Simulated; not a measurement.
**Nudged elastic band of C2H10N2Si2**

- system: C2H10N2Si2
- method: RKS LDA/6-31G

One setting was made poor on purpose. It belongs to a series of runs on one base structure; here: band between the two ends.

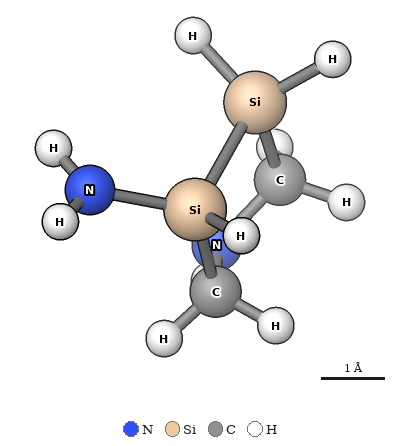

The input geometry (ball-and-stick view, seen at a tilt).

**Input**
```yaml
crystal:
  periodic: [false, false, false]
  atoms:
    - { symbol: "N", position_ang: [-0.933838, -2.24742, 0.916969] }
    - { symbol: Si, position_ang: [-0.183065, -0.668127, 1.098217] }
    - { symbol: C, position_ang: [1.411909, -0.310722, 0.063812] }
    - { symbol: "N", position_ang: [0.967696, 0.277751, -1.185897] }
    - { symbol: C, position_ang: [0.207936, 1.507917, -1.065981] }
    - { symbol: Si, position_ang: [-1.341119, 1.050863, 0.004677] }
    - { symbol: H, position_ang: [-1.588579, -2.447577, 0.164448] }
    - { symbol: H, position_ang: [-0.705946, -3.035906, 1.518438] }
    - { symbol: H, position_ang: [0.117851, -0.481866, 2.579853] }
    - { symbol: H, position_ang: [1.948785, -1.258512, -0.128241] }
    - { symbol: H, position_ang: [2.089023, 0.349999, 0.670436] }
    - { symbol: H, position_ang: [1.653227, 0.264823, -1.947177] }
    - { symbol: H, position_ang: [-0.105604, 1.860103, -2.065519] }
    - { symbol: H, position_ang: [0.759979, 2.346731, -0.566728] }
    - { symbol: H, position_ang: [-2.479854, 0.570961, -0.878508] }
    - { symbol: H, position_ang: [-1.841302, 2.198282, 0.8654] }
basis:
  gaussian: { orbitals: "6-31G" }
hamiltonian:
  xc: lda
neb:
  order_check: false
  images: 5
  f_tol: 0.05
  max_iterations: 60
  initial_path: linear
  final_atoms:
    - { symbol: "N", position_ang: [-0.58041596, -1.7316244, 0.64495408] }
    - { symbol: Si, position_ang: [0.0538265, -0.28747553, 1.92383704] }
    - { symbol: C, position_ang: [1.47546277, -0.00421848, 0.51359369] }
    - { symbol: "N", position_ang: [0.82696533, -0.14876487, -0.80228196] }
    - { symbol: C, position_ang: [-0.08694352, 0.96507297, -1.1136252] }
    - { symbol: Si, position_ang: [-1.24045538, 1.16314583, 0.45053153] }
    - { symbol: H, position_ang: [-0.06861759, -1.3056413, -0.27425037] }
    - { symbol: H, position_ang: [-1.60601873, -1.75853684, 0.56305821] }
    - { symbol: H, position_ang: [-0.22239616, -2.65475294, 0.92593744] }
    - { symbol: H, position_ang: [2.25674607, -0.78242389, 0.61733435] }
    - { symbol: H, position_ang: [1.9557734, 0.98864722, 0.65252608] }
    - { symbol: H, position_ang: [1.47942142, -0.35868924, -1.57270178] }
    - { symbol: H, position_ang: [-0.66016001, 0.74295383, -2.0310943] }
    - { symbol: H, position_ang: [0.4678048, 1.91786119, -1.2638665] }
    - { symbol: H, position_ang: [-2.61566331, 0.58936935, 0.08615518] }
    - { symbol: H, position_ang: [-1.45823063, 2.64237711, 0.72409151] }
```

Hardware: 2 threads of Intel Xeon (Sapphire Rapids), 16 GiB of memory available, shared host.

Run as:
```bash
dft run input.yaml --threads 2 --pin off --max-ram 3072MiB --backend cpu --events-out ev --progress --plain --runs-dir out
```

**Output**
```
Engine: dft, x86_64-unknown-linux-gnu
Functional definition: SPW92
  exchange = slater_x
  correlation = pw_c
1195 factors; integrals over basis functions are off by at most 1.6e-4 eV
mean field evaluation 1: about -20842.9507 eV, gradient 8.7e1 eV
mean field evaluation 2: about -20754.1327 eV, gradient 1.8e2 eV
mean field evaluation 4: about -20859.2916 eV, gradient 1.5e1 eV
mean field evaluation 8: about -20859.7913 eV, gradient 1.2e-1 eV
mean field evaluation 16: about -20859.7737 eV, gradient 1.0e-4 eV
mean field -20859.77372665 eV, -766.5825451921 hartree, gradient 1.8e-5 eV, S^2 0.000000; 0 other end points of the search recorded, 0 dependent functions left out
the calculation of the forces begins
reference -20859.77376301 eV, -766.5825465283 hartree; 32, 32 occupied and 50, 50 virtual orbitals, 1195 factors
1195 factors; integrals over basis functions are off by at most 1.6e-4 eV
mean field evaluation 32: about -20859.7721 eV, gradient 3.4e-4 eV
mean field -20859.77212117 eV, -766.5824861916 hartree, gradient 4.8e-5 eV, S^2 0.000000; 0 other end points of the search recorded, 0 dependent functions left out
[... from here on the field's lines of each further geometry are left out, up to the last ...]
NEB iter   1: max|band force component| = 5.181e1 eV/Å  barrier→ = 16.4035 eV  barrier← = 16.4019 eV  Δτ_max = 0.2000 Å  (189 SCF iters)
NEB iter   2: max|band force component| = 1.283e1 eV/Å  barrier→ = 5.2155 eV  barrier← = 5.2139 eV  Δτ_max = 0.2000 Å  (142 SCF iters)
NEB iter   3: max|band force component| = 6.620e0 eV/Å  barrier→ = 3.2702 eV  barrier← = 3.2686 eV  Δτ_max = 0.1942 Å  (133 SCF iters)
NEB iter   4: max|band force component| = 2.105e0 eV/Å  barrier→ = 2.1262 eV  barrier← = 2.1246 eV  Δτ_max = 0.1936 Å  (137 SCF iters)
NEB iter   5: max|band force component| = 1.166e0 eV/Å  barrier→ = 1.6176 eV  barrier← = 1.6160 eV  Δτ_max = 0.1976 Å  (128 SCF iters)
NEB iter   6: max|band force component| = 1.400e0 eV/Å  barrier→ = 1.2744 eV  barrier← = 1.2728 eV  Δτ_max = 0.1004 Å  (131 SCF iters)
NEB iter   7: max|band force component| = 9.430e-1 eV/Å  barrier→ = 1.2712 eV  barrier← = 1.2696 eV  Δτ_max = 0.0840 Å  (122 SCF iters)
NEB iter   8: max|band force component| = 1.532e0 eV/Å  barrier→ = 1.2023 eV  barrier← = 1.2007 eV  CI = image 4  Δτ_max = 0.1003 Å  (122 SCF iters)
NEB iter   9: max|band force component| = 1.821e0 eV/Å  barrier→ = 1.4692 eV  barrier← = 1.4676 eV  CI = image 4  Δτ_max = 0.1996 Å  (124 SCF iters)
NEB iter  10: max|band force component| = 2.254e0 eV/Å  barrier→ = 2.1102 eV  barrier← = 2.1086 eV  CI = image 4  Δτ_max = 0.1971 Å  (131 SCF iters)
NEB iter  11: max|band force component| = 1.642e0 eV/Å  barrier→ = 2.2619 eV  barrier← = 2.2603 eV  CI = image 4  Δτ_max = 0.1965 Å  (127 SCF iters)
NEB iter  12: max|band force component| = 5.225e-1 eV/Å  barrier→ = 2.1676 eV  barrier← = 2.1660 eV  CI = image 4  Δτ_max = 0.1798 Å  (120 SCF iters)
NEB iter  13: max|band force component| = 1.817e-1 eV/Å  barrier→ = 2.1491 eV  barrier← = 2.1475 eV  CI = image 4  Δτ_max = 0.0584 Å  (126 SCF iters)
NEB iter  14: max|band force component| = 1.182e-1 eV/Å  barrier→ = 2.1425 eV  barrier← = 2.1409 eV  CI = image 4  Δτ_max = 0.0814 Å  (111 SCF iters)
NEB iter  15: max|band force component| = 9.320e-2 eV/Å  barrier→ = 2.1383 eV  barrier← = 2.1367 eV  CI = image 4  Δτ_max = 0.1053 Å  (119 SCF iters)
NEB iter  16: max|band force component| = 1.131e-1 eV/Å  barrier→ = 2.1338 eV  barrier← = 2.1322 eV  CI = image 4  Δτ_max = 0.0529 Å  (121 SCF iters)
NEB iter  17: max|band force component| = 1.045e-1 eV/Å  barrier→ = 2.1312 eV  barrier← = 2.1296 eV  CI = image 4  Δτ_max = 0.0469 Å  (119 SCF iters)
NEB iter  18: max|band force component| = 9.256e-2 eV/Å  barrier→ = 2.1293 eV  barrier← = 2.1277 eV  CI = image 4  Δτ_max = 0.0281 Å  (120 SCF iters)
NEB iter  19: max|band force component| = 1.218e-1 eV/Å  barrier→ = 2.1287 eV  barrier← = 2.1271 eV  CI = image 4  Δτ_max = 0.0141 Å  (118 SCF iters)
the calculation of the forces begins
reference -20859.50110905 eV, -766.5725266800 hartree; 32, 32 occupied and 50, 50 virtual orbitals, 1195 factors
1195 factors; integrals over basis functions are off by at most 1.8e-4 eV
mean field evaluation 736: about -20853.1716 eV, gradient 3.6e1 eV
mean field -20857.64526990 eV, -766.5043258491 hartree, gradient 7.9e-6 eV, S^2 0.000000; 1 other end points of the search recorded, 0 dependent functions left out
the calculation of the forces begins
reference -20857.64530391 eV, -766.5043270988 hartree; 32, 32 occupied and 50, 50 virtual orbitals, 1195 factors
NEB iter  20: max|band force component| = 4.975e-2 eV/Å  barrier→ = 2.1285 eV  barrier← = 2.1269 eV  CI = image 4  Δτ_max = 0.0000 Å  (246 SCF iters)
```

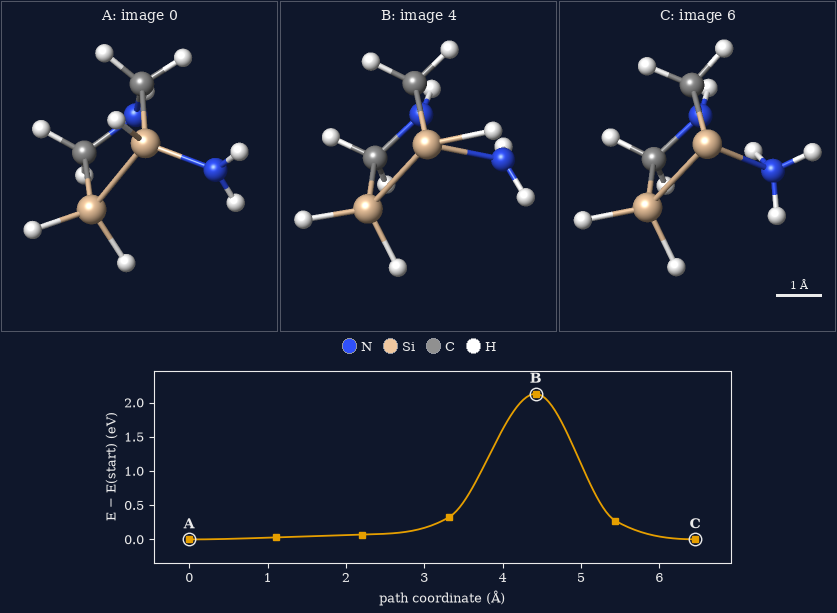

Images of the last band (counted from 0; ball-and-stick, seen at a tilt) above the energy along the path; the line is a cubic interpolation that uses the forces. The highest image is number 4, 2.128 eV above the start and 2.127 eV above the end (the climbing image); the end lies 0.002 eV above the start. The path is 6.46 Å long. The band converged in 20 iterations.

```
Total energy: -20857.64530391 eV, -766.5043270988 hartree
Atom 0 at    -0.517897    -2.007715     0.416320 Å, force    -0.007688    -0.024141    -0.014317 eV/Å
Atom 1 at    -0.154699    -0.510467     1.535116 Å, force     0.013750     0.014836     0.010524 eV/Å
Atom 2 at     1.408353    -0.089412     0.429799 Å, force    -0.013014    -0.006821     0.010639 eV/Å
Atom 3 at     0.846179     0.074962    -0.900101 Å, force    -0.007874     0.005488    -0.003583 eV/Å
Atom 4 at    -0.024720     1.238849    -1.043537 Å, force     0.015685    -0.003561    -0.002586 eV/Å
Atom 5 at    -1.349757     1.196621     0.388784 Å, force    -0.003364    -0.009084    -0.000210 eV/Å
Atom 6 at    -0.105254    -1.849730    -0.529767 Å, force     0.004721     0.006071    -0.004443 eV/Å
Atom 7 at    -1.426949    -2.479659     0.437835 Å, force    -0.003177     0.000715     0.010704 eV/Å
Atom 8 at    -0.022039    -2.116271     1.852410 Å, force    -0.001099     0.005578    -0.006414 eV/Å
Atom 9 at     2.097269    -0.953996     0.450411 Å, force     0.001185    -0.000159    -0.001206 eV/Å
Atom 10 at     1.945759     0.808940     0.814146 Å, force     0.007058     0.004730     0.001972 eV/Å
Atom 11 at     1.508134    -0.051793    -1.674005 Å, force     0.003105     0.003474     0.001178 eV/Å
Atom 12 at    -0.530034     1.221907    -2.025990 Å, force    -0.003084    -0.000422    -0.001138 eV/Å
Atom 13 at     0.527365     2.207947    -0.955761 Å, force    -0.003955    -0.003061    -0.002220 eV/Å
Atom 14 at    -2.691355     0.699386    -0.122532 Å, force    -0.000574     0.004955    -0.000943 eV/Å
Atom 15 at    -1.533256     2.587730     0.971070 Å, force    -0.001675     0.001402     0.002042 eV/Å
Dipole moment:     0.174939    -0.030953    -0.487969 e Å
this run last wrote the band of iteration 20 to [file]
```

**The last band as extended XYZ (Å, eV, eV/Å)**
```
16
Properties=species:S:1:pos:R:3:forces:R:3 image=0 energy=-20859.77373
N    -0.9338   -2.2474    0.9170    0.0028   0.0004  -0.0037
Si   -0.1831   -0.6681    1.0982   -0.0011  -0.0064   0.0033
C     1.4119   -0.3107    0.0638   -0.0016   0.0045  -0.0009
N     0.9677    0.2778   -1.1859   -0.0011   0.0012  -0.0001
C     0.2079    1.5079   -1.0660    0.0014   0.0001  -0.0010
Si   -1.3411    1.0509    0.0047    0.0008   0.0003  -0.0002
H    -1.5886   -2.4476    0.1644    0.0024  -0.0038   0.0068
H    -0.7059   -3.0359    1.5184   -0.0058   0.0018  -0.0044
H     0.1179   -0.4819    2.5799   -0.0005   0.0025  -0.0006
H     1.9488   -1.2585   -0.1282   -0.0011   0.0002   0.0005
H     2.0890    0.3500    0.6704    0.0013  -0.0008  -0.0003
H     1.6532    0.2648   -1.9472   -0.0007   0.0006   0.0002
H    -0.1056    1.8601   -2.0655    0.0006   0.0001  -0.0003
H     0.7600    2.3467   -0.5667    0.0003   0.0006  -0.0001
H    -2.4799    0.5710   -0.8785    0.0014  -0.0010   0.0017
H    -1.8413    2.1983    0.8654    0.0010  -0.0003  -0.0009
16
Properties=species:S:1:pos:R:3:forces:R:3 image=1 energy=-20859.74434
N    -0.7987   -2.2779    0.7074   -0.0050  -0.0029   0.0069
Si   -0.1994   -0.6811    1.1296   -0.0005  -0.0008  -0.0055
C     1.4096   -0.2271    0.1709    0.0012  -0.0014  -0.0008
N     0.9160    0.2007   -1.1298    0.0019   0.0046  -0.0045
C     0.1288    1.4227   -1.1234    0.0023   0.0064   0.0027
Si   -1.3261    1.1243    0.1297    0.0002  -0.0020  -0.0048
H    -1.0746   -2.5063   -0.2451   -0.0204  -0.0073   0.0086
H    -0.8982   -3.0260    1.3876    0.0124  -0.0047   0.0123
H    -0.0530   -0.6782    2.6429    0.0020   0.0038  -0.0035
H     2.0293   -1.1363    0.0643   -0.0012  -0.0022  -0.0064
H     2.0118    0.5459    0.7171    0.0005  -0.0049  -0.0006
H     1.5924    0.1312   -1.8969    0.0030   0.0063  -0.0021
H    -0.2745    1.6189   -2.1336    0.0063   0.0106   0.0007
H     0.6983    2.3314   -0.7986    0.0023   0.0026   0.0071
H    -2.6210    0.7963   -0.5911    0.0022  -0.0027  -0.0096
H    -1.5636    2.3388    1.0133   -0.0071  -0.0054  -0.0004
16
Properties=species:S:1:pos:R:3:forces:R:3 image=2 energy=-20859.70373
N    -0.6324   -2.2223    0.4733    0.0016  -0.0045  -0.0012
Si   -0.1846   -0.6907    1.2106   -0.0036  -0.0045  -0.0057
C     1.4122   -0.1824    0.2652   -0.0012  -0.0036  -0.0011
N     0.8636    0.1240   -1.0505   -0.0035   0.0066  -0.0069
C     0.0329    1.3196   -1.1091    0.0040   0.0061   0.0009
Si   -1.3229    1.1510    0.2832    0.0005  -0.0013  -0.0047
H    -0.4953   -2.2995   -0.5357   -0.0092  -0.0198   0.0045
H    -1.2043   -2.9383    0.9109    0.0098  -0.0127   0.0180
H    -0.1096   -0.8728    2.7158   -0.0050   0.0192   0.0028
H     2.0792   -1.0615    0.2057   -0.0030  -0.0028  -0.0075
H     1.9696    0.6599    0.7469   -0.0004  -0.0054   0.0006
H     1.5243    0.0268   -1.8286    0.0031   0.0080  -0.0027
H    -0.4504    1.3964   -2.0999    0.0049   0.0126  -0.0016
H     0.5980    2.2684   -0.9264    0.0023   0.0041   0.0061
H    -2.6908    0.8615   -0.3071   -0.0006   0.0064  -0.0100
H    -1.4123    2.4371    1.0901    0.0002  -0.0084   0.0085
16
Properties=species:S:1:pos:R:3:forces:R:3 image=3 energy=-20859.44800
N    -0.5996   -2.0269    0.2768   -0.0460  -0.0483  -0.2464
Si   -0.1347   -0.6939    1.3165   -0.0097  -0.1935  -0.1815
C     1.4505   -0.1313    0.3769    0.0285  -0.0434  -0.0334
N     0.8778    0.0661   -0.9463    0.0484   0.0099  -0.0149
C    -0.0257    1.2012   -1.0664    0.0026   0.0181   0.0270
Si   -1.3220    1.1526    0.4096    0.0156  -0.0660   0.0291
H    -0.2810   -1.8906   -0.6875   -0.1408  -0.0288  -0.1958
H    -1.3932   -2.6353    0.4525    0.0268  -0.1571  -0.0782
H    -0.0275   -1.4238    2.6253   -0.0232   0.5445   0.6062
H     2.1643   -0.9727    0.3702    0.0566  -0.0160  -0.0663
H     1.9498    0.7730    0.8011   -0.0101  -0.0425   0.0519
H     1.5163   -0.0738   -1.7333    0.0400   0.0561  -0.0315
H    -0.5623    1.1603   -2.0324   -0.0044   0.0073   0.0228
H     0.4987    2.1874   -1.0075   -0.0262   0.0142   0.0333
H    -2.6899    0.7265   -0.0932   -0.0023   0.0134   0.0051
H    -1.4445    2.5586    0.9819    0.0442  -0.0679   0.0727
16
Properties=species:S:1:pos:R:3:forces:R:3 image=4 energy=-20857.64527
N    -0.5179   -2.0077    0.4163   -0.0077  -0.0241  -0.0143
Si   -0.1547   -0.5105    1.5351    0.0138   0.0148   0.0105
C     1.4084   -0.0894    0.4298   -0.0130  -0.0068   0.0106
N     0.8462    0.0750   -0.9001   -0.0079   0.0055  -0.0036
C    -0.0247    1.2388   -1.0435    0.0157  -0.0036  -0.0026
Si   -1.3498    1.1966    0.3888   -0.0034  -0.0091  -0.0002
H    -0.1053   -1.8497   -0.5298    0.0047   0.0061  -0.0044
H    -1.4269   -2.4797    0.4378   -0.0032   0.0007   0.0107
H    -0.0220   -2.1163    1.8524   -0.0011   0.0056  -0.0064
H     2.0973   -0.9540    0.4504    0.0012  -0.0002  -0.0012
H     1.9458    0.8089    0.8141    0.0071   0.0047   0.0020
H     1.5081   -0.0518   -1.6740    0.0031   0.0035   0.0012
H    -0.5300    1.2219   -2.0260   -0.0031  -0.0004  -0.0011
H     0.5274    2.2079   -0.9558   -0.0040  -0.0031  -0.0022
H    -2.6914    0.6994   -0.1225   -0.0006   0.0050  -0.0009
H    -1.5333    2.5877    0.9711   -0.0017   0.0014   0.0020
16
Properties=species:S:1:pos:R:3:forces:R:3 image=5 energy=-20859.50108
N    -0.4768   -1.9700    0.5045    0.0013   0.0579   0.1485
Si   -0.1214   -0.4205    1.7796    0.0428   0.1396   0.2228
C     1.3743   -0.0600    0.4849   -0.0315   0.0229   0.0431
N     0.8014    0.0437   -0.8636   -0.0473  -0.0655   0.0264
C    -0.0533    1.2354   -1.0136   -0.0091  -0.0447  -0.0207
Si   -1.3577    1.1355    0.4196    0.0017  -0.0244  -0.0238
H    -0.0454   -1.5857   -0.4049    0.0310   0.1892   0.1795
H    -1.4409   -2.3042    0.3810   -0.0309   0.1700   0.0631
H     0.0685   -2.6461    1.0570    0.0699  -0.3663  -0.5694
H     2.0891   -0.9096    0.5031   -0.0146   0.0384   0.0715
H     1.9259    0.8503    0.8141    0.0008   0.0550  -0.0403
H     1.5043   -0.0157   -1.6186   -0.0068  -0.0514   0.0394
H    -0.5274    1.2551   -2.0097    0.0008  -0.0497  -0.0374
H     0.5237    2.1838   -0.8825    0.0098  -0.0636  -0.0336
H    -2.7044    0.6698   -0.1290   -0.0055  -0.0035  -0.0210
H    -1.5827    2.5153    1.0222   -0.0124  -0.0037  -0.0481
16
Properties=species:S:1:pos:R:3:forces:R:3 image=6 energy=-20859.77212
N    -0.5067   -1.8271    0.3937    0.0089  -0.0046   0.0001
Si    0.0033   -0.5318    1.8720    0.0032  -0.0005   0.0085
C     1.4550    0.0029    0.5694   -0.0049  -0.0016   0.0014
N     0.8610   -0.0014   -0.7797    0.0075   0.0041   0.0078
C    -0.1012    1.0966   -0.9832   -0.0007   0.0066  -0.0072
Si   -1.3169    1.0319    0.5446   -0.0052  -0.0052  -0.0030
H     0.0124   -1.2602   -0.4415   -0.0026   0.0047  -0.0017
H    -1.5258   -1.8942    0.2669   -0.0002  -0.0003  -0.0010
H    -0.1086   -2.7600    0.5686   -0.0059   0.0031   0.0009
H     2.2736   -0.7423    0.6047   -0.0036  -0.0010   0.0002
H     1.8752    0.9919    0.8540   -0.0031   0.0002  -0.0026
H     1.5500   -0.0766   -1.5432   -0.0039   0.0007  -0.0038
H    -0.6296    0.9674   -1.9444    0.0006   0.0020   0.0008
H     0.4054    2.0873   -0.9872   -0.0005  -0.0058  -0.0008
H    -2.6454    0.4426    0.0535    0.0056  -0.0002   0.0010
H    -1.6246    2.4503    0.9962    0.0048  -0.0021  -0.0007
```

**Key numbers**

| quantity | value |
| --- | --- |
| outcome | converged |
| highest image above the start | 2.128 eV |
| highest image above the end | 2.127 eV |
| wall time | 3.1 min (CPU time 6 min) |
| peak memory | 0.17 GiB |

**Notes**

A deliberately poor setting: straight start. Whether the highest image is a saddle point, and of what order, was not checked.
